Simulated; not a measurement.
## Run report: AlHfH3OF4, geometry relaxation (part 1 of 2)

- system: AlHfH3OF4
- method: RKS PBE0/def2-SVP

The input holds or restrains some coordinates. It belongs to a series of runs on one base structure; here: pulled along the bonds that form and break, towards end B. Figures and captions count atoms from 1; the log counts them from 0 in places.

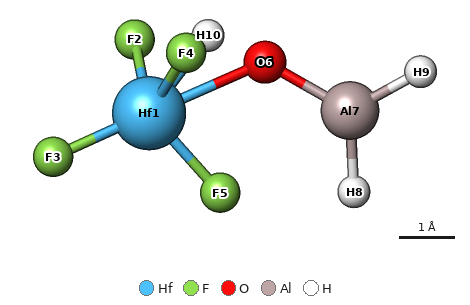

Figure 1. The starting structure (ball-and-stick view, seen at an oblique angle; atoms are numbered from 1 in the order of the input). Sticks mark near contacts. Bond lengths as drawn: Al–H 1.56 Å, Al–O 1.78 Å, F–Hf 1.98 to 2.33 Å, Hf–O 2.37 Å and H–Hf 2.36 Å.

## Key numbers

- outcome: converged under the restraints of the input
- total energy: −20848.7018 eV
- mean-field energy: −20848.7018 eV
- largest force (length of the vector) at the end, held atoms and coordinates included: 1.609 eV/Å
- hardware: 4 threads of Arm Neoverse V1, 24 GiB of memory available, shared host
- wall time: 78 s (CPU time 4.9 min)
- peak memory: 0.36 GiB

## Input file
```yaml
crystal:
  periodic: [false, false, false]
  atoms:
    - { symbol: Hf, position_ang: [0.0, 0.0, 0.0] }
    - { symbol: F, position_ang: [0.0, 0.0, 2.33] }
    - { symbol: F, position_ang: [1.8671, 0.0, -0.6593] }
    - { symbol: F, position_ang: [-0.9326, 1.6157, -0.6593] }
    - { symbol: F, position_ang: [-0.9326, -1.6157, -0.6593] }
    - { symbol: O, position_ang: [-2.2491, 0.0, 0.7473] }
    - { symbol: Al, position_ang: [-3.5628, -0.9643, 0.0314] }
    - { symbol: H, position_ang: [-3.2937, -2.4314, -0.4258] }
    - { symbol: H, position_ang: [-4.9834, -0.3425, -0.1389] }
    - { symbol: H, position_ang: [-1.3253, 0.0, 1.9476] }
basis:
  gaussian: { orbitals: def2-SVP }
hamiltonian:
  xc: pbe0
relax:
  f_tol: 0.15
  max_steps: 25
  restrain:
    - { distance: [0, 5], at: 2.07, k: 30.0 }
    - { distance: [9, 1], at: 0.92, k: 30.0 }
    - { distance: [0, 1], at: 3.18, k: 30.0 }
    - { distance: [9, 5], at: 2.21, k: 30.0 }
```

Launched with:
```bash
dft run input.yaml --threads 4 --pin off --max-ram 5120MiB --backend cpu --events-out ev --progress --plain --runs-dir out
```

## Output
```
The last accepted step is kept in [file] (removed where the run ends without a failure and the disk answers)
Engine: dft, aarch64-unknown-linux-gnu
Functional definition: PBE0
  parameter a = 0.25
  parameter kappa = 0.804
  parameter beta = 0.06672455060314922
  exchange = (1 - a)*pbe_x(kappa = kappa, mu = beta*pi^2/3) + a*exact_x
  correlation = pbe_c(beta = beta)
1361 factors; integrals over basis functions are off by at most 4.8e-4 eV
mean field evaluation 1: about -20833.5371 eV, gradient 8.3e1 eV
mean field evaluation 2: about -20678.3215 eV, gradient 2.6e2 eV
mean field evaluation 4: about -20844.9403 eV, gradient 2.4e1 eV
mean field evaluation 8: about -20845.9566 eV, gradient 6.3e-1 eV
mean field evaluation 16: about -20846.0176 eV, gradient 7.7e-4 eV
mean field -20846.01758077 eV, -766.0770161552 hartree, gradient 2.9e-5 eV, S^2 0.000000; 0 other end points of the search recorded, 0 dependent functions left out
the calculation of the forces begins
reference -20846.01763920 eV, -766.0770183025 hartree; 36, 36 occupied and 99, 99 virtual orbitals, 1361 factors
relax step   1: F+E_penalty+E_count = -20846.01758077 eV  Δ(F+E_penalty+E_count) = +0.000e0 eV  max|allowed force component| = 3.545e0 eV/Å  E_restraint = 22.60570531 eV  max|allowed force component, restraints' pulls added| = 2.525e1 eV/Å  Δτ_max = 0.0000 Å  (31 SCF iters, accepted)
  distance Hf 0 - O 5 = 2.3700 Å
  distance H 9 - F 1 = 1.3794 Å
  distance Hf 0 - F 1 = 2.3300 Å
  distance H 9 - O 5 = 1.5146 Å
these checks for a lower state are left out or cut short: starts, cluster_reference, orbital_swaps, neighbouring_geometries, increment
1361 factors; integrals over basis functions are off by at most 5.7e-4 eV
mean field -20845.80993240 eV, -766.0693852184 hartree, gradient 8.4e-6 eV, S^2 0.000000; 0 other end points of the search recorded, 0 dependent functions left out
[... from here on the field's lines of each further geometry are left out, up to the last ...]
relax step   2: F+E_penalty+E_count = -20845.80993240 eV  Δ(F+E_penalty+E_count) = +2.076e-1 eV  max|allowed force component| = 3.541e0 eV/Å  E_restraint = 8.56286851 eV  max|allowed force component, restraints' pulls added| = 1.682e1 eV/Å  Δτ_max = 0.1949 Å  (36 SCF iters, accepted)
relax step   3: F+E_penalty+E_count = -20846.07367268 eV  Δ(F+E_penalty+E_count) = -2.637e-1 eV  max|allowed force component| = 2.556e0 eV/Å  E_restraint = 2.10637623 eV  max|allowed force component, restraints' pulls added| = 7.254e0 eV/Å  Δτ_max = 0.1948 Å  (36 SCF iters, accepted)
relax step   4: F+E_penalty+E_count = -20846.76881725 eV  Δ(F+E_penalty+E_count) = -6.951e-1 eV  max|allowed force component| = 1.989e0 eV/Å  E_restraint = 0.12443896 eV  max|allowed force component, restraints' pulls added| = 2.520e0 eV/Å  Δτ_max = 0.1946 Å  (36 SCF iters, accepted)
relax step   5: F+E_penalty+E_count = -20847.34979276 eV  Δ(F+E_penalty+E_count) = -5.810e-1 eV  max|allowed force component| = 1.341e0 eV/Å  E_restraint = 0.03589982 eV  max|allowed force component, restraints' pulls added| = 1.068e0 eV/Å  Δτ_max = 0.1949 Å  (36 SCF iters, accepted)
relax step   6: F+E_penalty+E_count = -20847.74814899 eV  Δ(F+E_penalty+E_count) = -3.984e-1 eV  max|allowed force component| = 1.243e0 eV/Å  E_restraint = 0.02452176 eV  max|allowed force component, restraints' pulls added| = 7.139e-1 eV/Å  Δτ_max = 0.1950 Å  (37 SCF iters, accepted)
relax step   7: F+E_penalty+E_count = -20848.05687424 eV  Δ(F+E_penalty+E_count) = -3.087e-1 eV  max|allowed force component| = 1.209e0 eV/Å  E_restraint = 0.02412525 eV  max|allowed force component, restraints' pulls added| = 6.497e-1 eV/Å  Δτ_max = 0.1938 Å  (35 SCF iters, accepted)
relax step   8: F+E_penalty+E_count = -20848.27229156 eV  Δ(F+E_penalty+E_count) = -2.154e-1 eV  max|allowed force component| = 1.236e0 eV/Å  E_restraint = 0.02773379 eV  max|allowed force component, restraints' pulls added| = 3.903e-1 eV/Å  Δτ_max = 0.2000 Å  (35 SCF iters, accepted)
relax step   9: F+E_penalty+E_count = -20848.40267304 eV  Δ(F+E_penalty+E_count) = -1.304e-1 eV  max|allowed force component| = 1.273e0 eV/Å  E_restraint = 0.03024440 eV  max|allowed force component, restraints' pulls added| = 4.007e-1 eV/Å  Δτ_max = 0.2000 Å  (35 SCF iters, accepted)
relax step  10: F+E_penalty+E_count = -20848.48093244 eV  Δ(F+E_penalty+E_count) = -7.826e-2 eV  max|allowed force component| = 1.106e0 eV/Å  E_restraint = 0.03518229 eV  max|allowed force component, restraints' pulls added| = 2.320e-1 eV/Å  Δτ_max = 0.2000 Å  (35 SCF iters, accepted)
relax step  11: F+E_penalty+E_count = -20848.50237030 eV  Δ(F+E_penalty+E_count) = -2.144e-2 eV  max|allowed force component| = 1.303e0 eV/Å  E_restraint = 0.03314287 eV  max|allowed force component, restraints' pulls added| = 1.015e0 eV/Å  Δτ_max = 0.1950 Å  (35 SCF iters, accepted)
relax step  12: F+E_penalty+E_count = -20848.55493118 eV  Δ(F+E_penalty+E_count) = -5.256e-2 eV  max|allowed force component| = 1.075e0 eV/Å  E_restraint = 0.03948999 eV  max|allowed force component, restraints' pulls added| = 1.569e0 eV/Å  Δτ_max = 0.1920 Å  (34 SCF iters, accepted)
relax step  13: F+E_penalty+E_count = -20848.62342283 eV  Δ(F+E_penalty+E_count) = -6.849e-2 eV  max|allowed force component| = 1.238e0 eV/Å  E_restraint = 0.03941535 eV  max|allowed force component, restraints' pulls added| = 8.658e-1 eV/Å  Δτ_max = 0.1992 Å  (35 SCF iters, accepted)
relax step  14: F+E_penalty+E_count = -20848.66161316 eV  Δ(F+E_penalty+E_count) = -3.819e-2 eV  max|allowed force component| = 1.253e0 eV/Å  E_restraint = 0.03760597 eV  max|allowed force component, restraints' pulls added| = 6.453e-2 eV/Å  Δτ_max = 0.2000 Å  (35 SCF iters, accepted)
relax step  15: F+E_penalty+E_count = -20848.66208742 eV  Δ(F+E_penalty+E_count) = -4.743e-4 eV  max|allowed force component| = 1.228e0 eV/Å  E_restraint = 0.03662585 eV  max|allowed force component, restraints' pulls added| = 3.638e-1 eV/Å  Δτ_max = 0.1977 Å  (30 SCF iters, accepted)
relax step  16: F+E_penalty+E_count = -20848.68268754 eV  Δ(F+E_penalty+E_count) = -2.060e-2 eV  max|allowed force component| = 1.442e0 eV/Å  E_restraint = 0.03969567 eV  max|allowed force component, restraints' pulls added| = 1.278e-1 eV/Å  Δτ_max = 0.2000 Å  (30 SCF iters, accepted)
relax step  17: F+E_penalty+E_count = -20848.68064903 eV  Δ(F+E_penalty+E_count) = +2.039e-3 eV  max|allowed force component| = 1.400e0 eV/Å  E_restraint = 0.04713105 eV  max|allowed force component, restraints' pulls added| = 1.487e0 eV/Å  Δτ_max = 0.1625 Å  (29 SCF iters, rejected (line search))
relax step  18: F+E_penalty+E_count = -20848.68574096 eV  Δ(F+E_penalty+E_count) = -3.053e-3 eV  max|allowed force component| = 1.324e0 eV/Å  E_restraint = 0.03964833 eV  max|allowed force component, restraints' pulls added| = 5.812e-1 eV/Å  Δτ_max = 0.0793 Å  (31 SCF iters, accepted)
relax step  19: F+E_penalty+E_count = -20848.69069350 eV  Δ(F+E_penalty+E_count) = -4.953e-3 eV  max|allowed force component| = 1.315e0 eV/Å  E_restraint = 0.03695239 eV  max|allowed force component, restraints' pulls added| = 2.020e-1 eV/Å  Δτ_max = 0.1000 Å  (31 SCF iters, accepted)
relax step  20: F+E_penalty+E_count = -20848.69274430 eV  Δ(F+E_penalty+E_count) = -2.051e-3 eV  max|allowed force component| = 1.298e0 eV/Å  E_restraint = 0.03505822 eV  max|allowed force component, restraints' pulls added| = 1.693e-1 eV/Å  Δτ_max = 0.1437 Å  (31 SCF iters, accepted)
relax step  21: F+E_penalty+E_count = -20848.68100919 eV  Δ(F+E_penalty+E_count) = +1.174e-2 eV  max|allowed force component| = 1.265e0 eV/Å  E_restraint = 0.03395010 eV  max|allowed force component, restraints' pulls added| = 2.741e-1 eV/Å  Δτ_max = 0.1953 Å  (29 SCF iters, rejected (line search))
relax step  22: F+E_penalty+E_count = -20848.69926970 eV  Δ(F+E_penalty+E_count) = -6.525e-3 eV  max|allowed force component| = 1.326e0 eV/Å  E_restraint = 0.03704406 eV  max|allowed force component, restraints' pulls added| = 3.530e-2 eV/Å  Δτ_max = 0.0976 Å  (31 SCF iters, accepted)
the calculation of the forces begins
reference -20848.70178545 eV, -766.1756588578 hartree; 36, 36 occupied and 99, 99 virtual orbitals, 1361 factors
relax step  23: F+E_penalty+E_count = -20848.70172535 eV  Δ(F+E_penalty+E_count) = -2.456e-3 eV  max|allowed force component| = 1.328e0 eV/Å  E_restraint = 0.03717834 eV  max|allowed force component, restraints' pulls added| = 6.051e-2 eV/Å  Δτ_max = 0.0975 Å  (31 SCF iters, accepted)
  distance Hf 0 - O 5 = 2.0219 Å
  distance H 9 - F 1 = 0.9256 Å
  distance Hf 0 - F 1 = 3.1697 Å
  distance H 9 - O 5 = 2.2047 Å
1361 factors; integrals over basis functions are off by at most 1.1e-3 eV
mean field evaluation 192: about -20847.9478 eV, gradient 1.9e1 eV
```

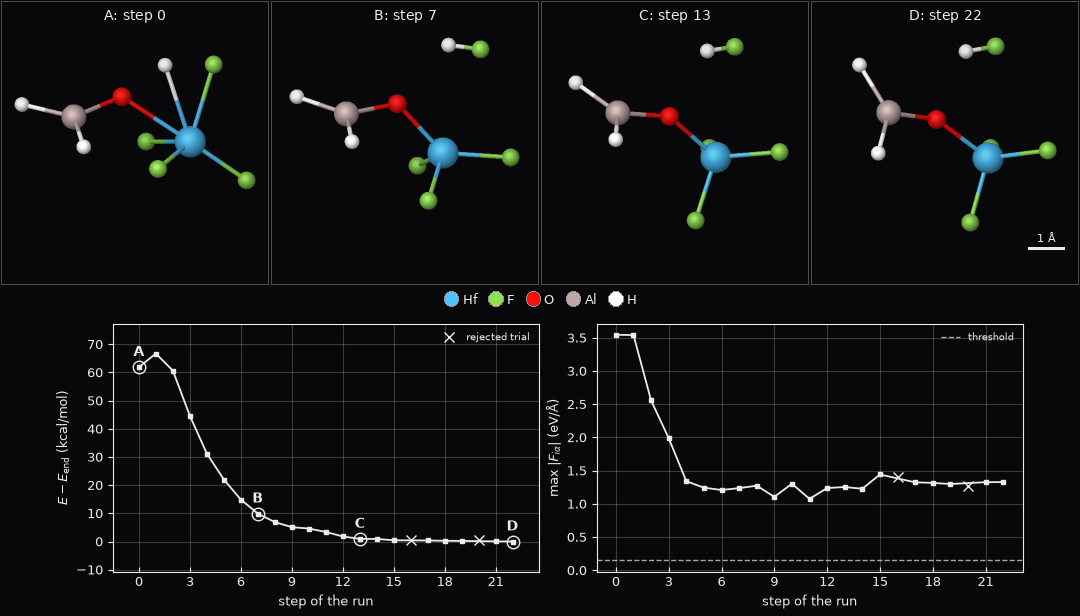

Figure 2. Frames of the restrained relaxation (ball-and-stick view, seen at a tilt) above the curves, on which the letters mark them (the first geometry is step 0 here and step 1 in the log).

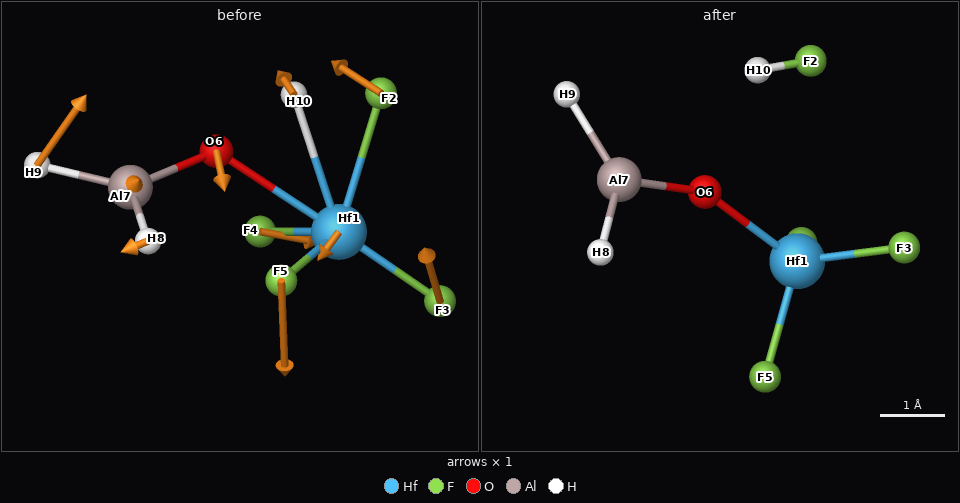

Figure 3. Before (left) and after (right) the restrained relaxation, at one scale (ball-and-stick view, seen at a tilt). The orange arrows give the displacements, at true length. The energy falls by 61.9 kcal/mol in 22 geometry steps. The largest force component goes from 3.5 to 1.3 eV/Å. The line search rejected the trial steps at points 16, 20 (counted from 0) and went back. F5 moves most after the best rigid fit: 2.04 Å. By element the largest moves are F 2.04 Å, H 1.50 Å, O 0.74 Å, Hf 0.58 Å, Al 0.44 Å. Among the contacts that change: Hf1–F2 2.330 → 3.170 Å, Hf1–H10 2.356 → 3.080 Å, F2–H10 1.379 → 0.926 Å, Hf1–O6 2.370 → 2.022 Å. New bonds form: F2–H10 (1.38 → 0.93 Å). Bonds break: Hf1–F2 (2.33 → 3.17 Å), Hf1–H10 (2.36 → 3.08 Å). Among the angles that change: F3–Hf1–O6 178.9° → 112.2°, F4–Hf1–O6 70.0° → 112.0°, F5–Hf1–O6 70.0° → 105.7°. (Atoms are counted from 1 in the order of the input.)

```
mean field -20848.70172535 eV, -766.1756566490 hartree, gradient 9.1e-6 eV, S^2 0.000000; 1 other end points of the search recorded, 0 dependent functions left out
the calculation of the forces begins
reference -20848.70178545 eV, -766.1756588578 hartree; 36, 36 occupied and 99, 99 virtual orbitals, 1361 factors
Total energy: -20848.70178545 eV, -766.1756588578 hartree
Atom 0 at    -0.222819    -0.115074    -0.578356 Å, force    -1.327800    -0.149724     0.897191 eV/Å
Atom 1 at    -0.727944     0.977449     2.353927 Å, force     0.193984    -0.057548    -0.258703 eV/Å
Atom 2 at     1.201384    -1.024512     0.306615 Å, force     0.012938    -0.005617     0.005094 eV/Å
Atom 3 at     0.081554     1.757116    -0.791529 Å, force    -0.001024    -0.004416    -0.003394 eV/Å
Atom 4 at    -0.320157    -0.834067    -2.338122 Å, force     0.007569    -0.002825     0.002355 eV/Å
Atom 5 at    -2.017149    -0.499910     0.270372 Å, force     1.282778     0.356718    -0.461127 eV/Å
Atom 6 at    -3.527989    -1.322354     0.363088 Å, force    -0.004217    -0.030297    -0.004637 eV/Å
Atom 7 at    -3.715696    -2.639835    -0.500722 Å, force    -0.006867     0.060509     0.027890 eV/Å
Atom 8 at    -4.608064    -0.696722     1.340613 Å, force     0.022836    -0.025443    -0.019662 eV/Å
Atom 9 at    -1.555520     0.659709     2.087814 Å, force    -0.180197    -0.141357    -0.185006 eV/Å
Dipole moment:    -0.572646    -0.207122     0.053056 e Å
```

## Trajectory as extended XYZ (Å, eV, eV/Å), 23 frames, from step=1 to step=23
```
10
Properties=species:S:1:pos:R:3:forces:R:3 step=1 energy=-20846.01758
Hf    0.0000    0.0000    0.0000   -3.5452   0.3998   0.8541
F     0.0000    0.0000    2.3300   -1.9577   0.0129  -3.1719
F     1.8671    0.0000   -0.6593   -1.5974  -0.0270   0.6092
F    -0.9326    1.6157   -0.6593    2.1283  -1.3798   0.0172
F    -0.9326   -1.6157   -0.6593    2.1012   1.1627  -0.1865
O    -2.2491    0.0000    0.7473    2.7715  -0.5150   2.8766
Al   -3.5628   -0.9643    0.0314    1.1263   0.4853   0.7115
H    -3.2937   -2.4314   -0.4258   -0.0711  -0.3361  -0.0092
H    -4.9834   -0.3425   -0.1389   -0.2412   0.3317   0.0256
H    -1.3253    0.0000    1.9476   -0.7146  -0.1344  -1.7265
10
Properties=species:S:1:pos:R:3:forces:R:3 step=2 energy=-20845.80993
Hf   -0.0979    0.0039   -0.1583   -2.0176   0.1502   2.3462
F    -0.0871    0.0002    2.4921   -3.5411   0.0001  -3.2236
F     1.8371   -0.0004   -0.6518   -1.6350  -0.0218   0.4738
F    -0.9166    1.6210   -0.6743    1.1238   0.5509  -1.0568
F    -0.9160   -1.6222   -0.6765    1.2911  -0.5770  -1.2076
O    -2.2167    0.0005    0.6389    1.9157  -0.5989   1.5287
Al   -3.5588   -0.9659    0.0345    0.9657   0.6295   0.4860
H    -3.2950   -2.4361   -0.4258   -0.0880  -0.3564   0.0068
H    -4.9851   -0.3379   -0.1384   -0.2000   0.2367   0.0822
H    -1.1762   -0.0015    2.0731    2.1853  -0.0133   0.5642
10
Properties=species:S:1:pos:R:3:forces:R:3 step=3 energy=-20846.07367
Hf   -0.1737    0.0053   -0.2648   -0.8367   0.0180   2.5559
F    -0.1643   -0.0008    2.6028   -0.7137  -0.0051  -1.6101
F     1.8071   -0.0007   -0.6445   -1.7706  -0.0193   0.4851
F    -0.9051    1.6464   -0.7029    0.5337   1.7724  -1.5021
F    -0.8998   -1.6474   -0.7076    0.7930  -1.6984  -1.6383
O    -2.1929   -0.0039    0.5368    1.6270  -0.3839   1.0159
Al   -3.5522   -0.9609    0.0362    0.5949   0.3812   0.1066
H    -3.2970   -2.4411   -0.4249   -0.1199  -0.2817   0.0714
H    -4.9877   -0.3348   -0.1360   -0.1266   0.1902   0.1460
H    -1.0468   -0.0004    2.2187    0.0190   0.0265   0.3696
```
